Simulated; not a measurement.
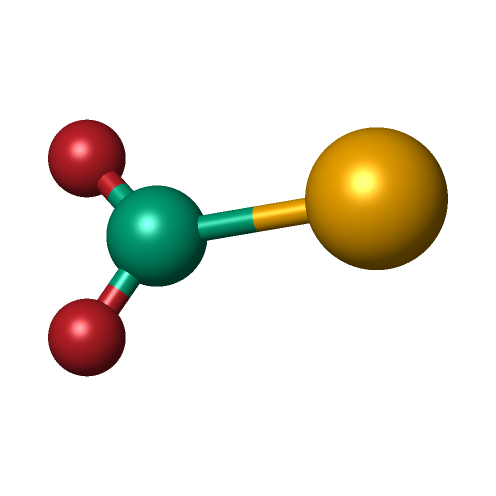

Source: calculation with the program.

Colours: lithium orange, oxygen teal, hydrogen red.

State: charge +1, singlet.

Identify the structure.

It has 4 atoms: 2 hydrogen, 1 lithium and 1 oxygen (H₂LiO⁺). This geometry has C2v symmetry. All atoms lie on one plane. Coordination: 1 O trigonal planar.

Cost: the PBE0-D4/def2-TZVP run behind this (4 atoms in its input) took 2.3 s on 2 threads of Arm Neoverse V1. The host was shared with other jobs. The program was a development build.
